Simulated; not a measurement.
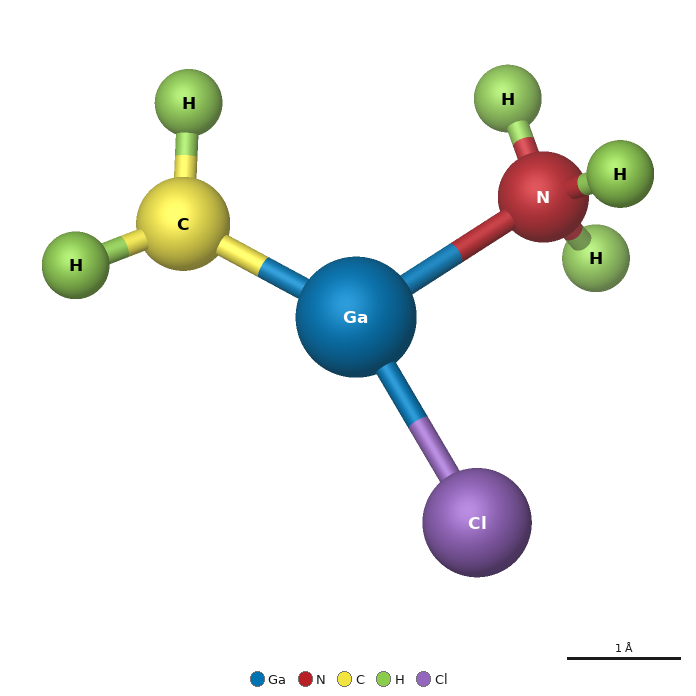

The picture shows a molecular structure as a ball-and-stick model. Every bond is drawn as one stick, whatever its order.

Computed geometry: PBE0-D4/def2-TZVP optimisation.

Description:

Formula CH5ClGaN. Coordination, clear cases only: 1 N tetrahedral.

More results for the same structure follow; atom numbers are the same in all pictures, views and colours differ.

Shape

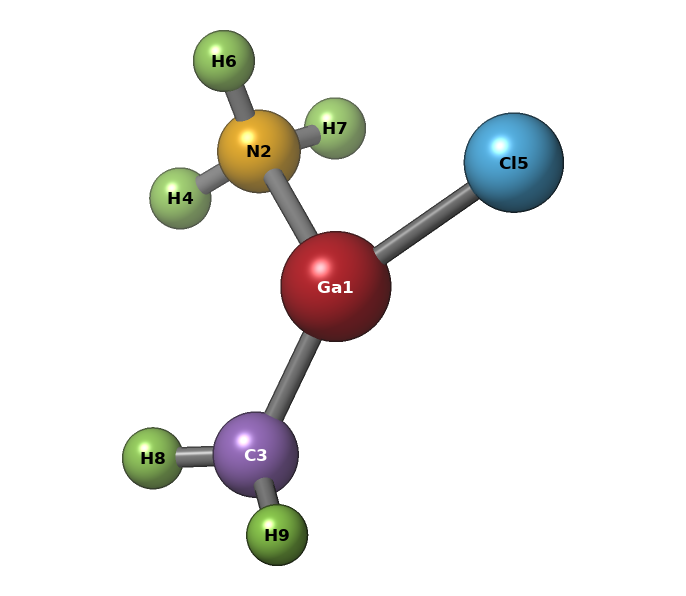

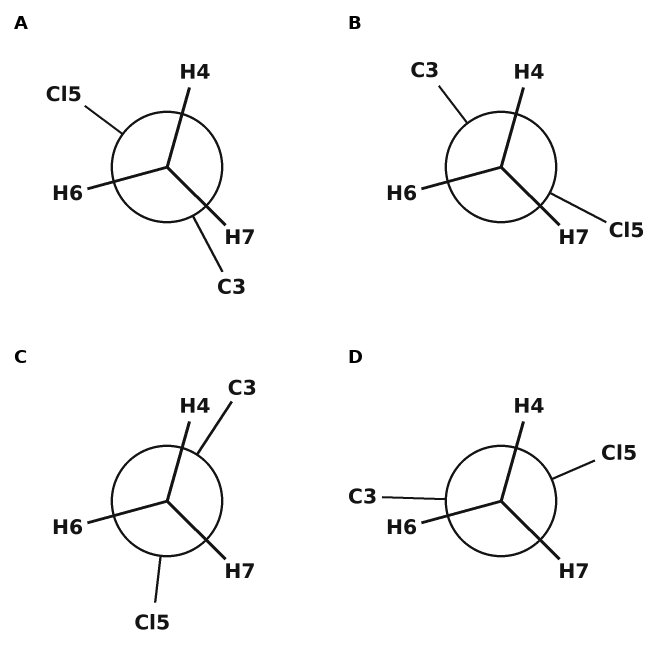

Distant atoms are faded towards the background colour. Bonds that would overlap in a projection are set slightly apart.

> Which Newman projection shows the view along N2–Ga1, with N2 in front?

C. The torsion angle H4–N2–Ga1–Cl5 is 171°, antiperiplanar (anti).

Vibrations

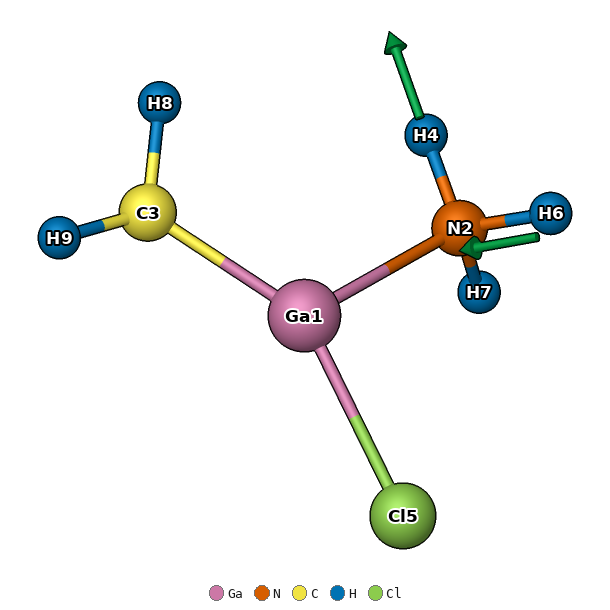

The arrows show one normal mode. Harmonic vibrations computed with RKS PBE0-D4/def2-TZVP at a stationary point of the same level.

> What kind of motion is it?

Mostly out-of-phase stretching of 2 N–H bonds.

> Estimate its harmonic wavenumber.

3612 cm⁻¹; it is mode 21 of 21 counted from the lowest.

Charges

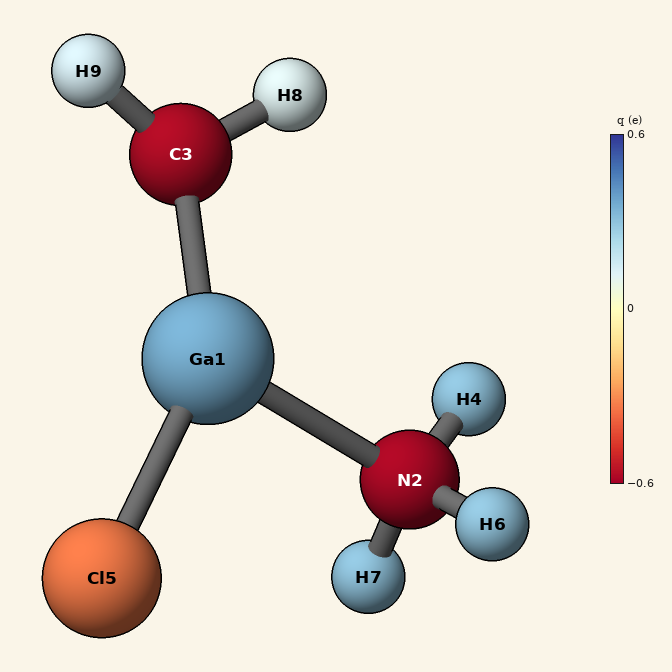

Atoms are coloured by their Mulliken charges. Level of theory: RKS PBE0-D4/def2-TZVP.

Give the Mulliken charges atom by atom.

```
atom  value (e)
 Ga1       0.35
  N2      −0.57
  C3      −0.57
  H4       0.29
 Cl5      −0.33
  H6       0.29
  H7       0.29
  H8       0.11
  H9       0.14
```

Dipole moment

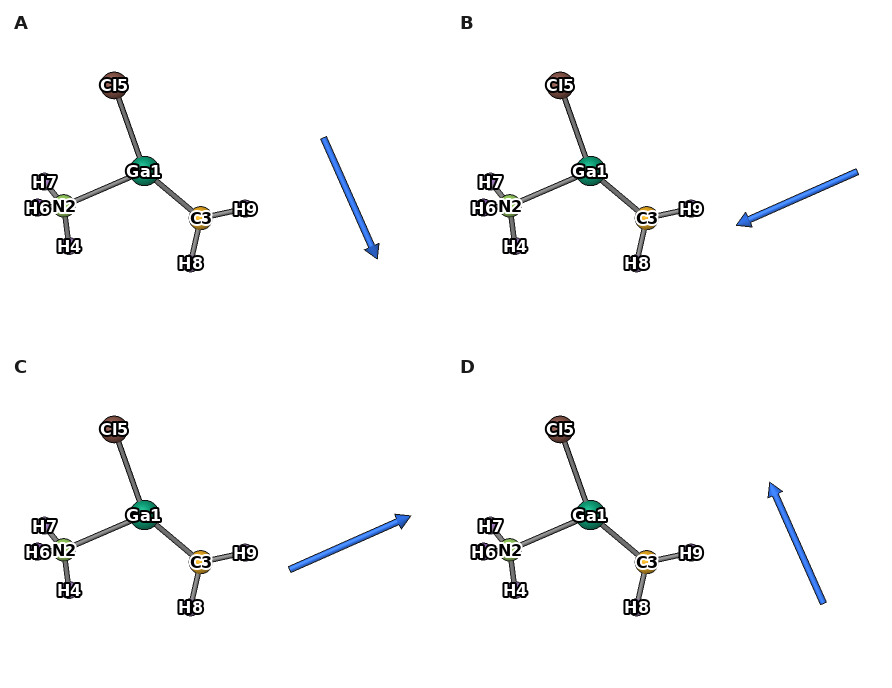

The same molecule four times, each with an arrow. Method: RKS PBE0-D4/def2-TZVP.

> Which arrow points along the dipole moment, from the negative to the positive end?

B. The dipole moment is 6.09 D; it points from the side of H9 to the side of H6 (the outermost atoms at the two ends).

Mulliken values depend strongly on the basis set and can even reverse the polarity of a bond.

Wall-clock times with 9 atoms in the input: PBE0-D4/def2-TZVP, 1.7 min; PBE0-D4/def2-TZVP vibrational analysis, 3.1 min. They ran on 4 threads of Arm Neoverse N1. Launch command: `dft run in.yaml --threads 4 --pin off --events-out ev --progress --plain --max-ram 9574MiB`. The times give a sense of scale, and aren't a controlled comparison. The hosts were shared, so the times are rough. The program was a development build.
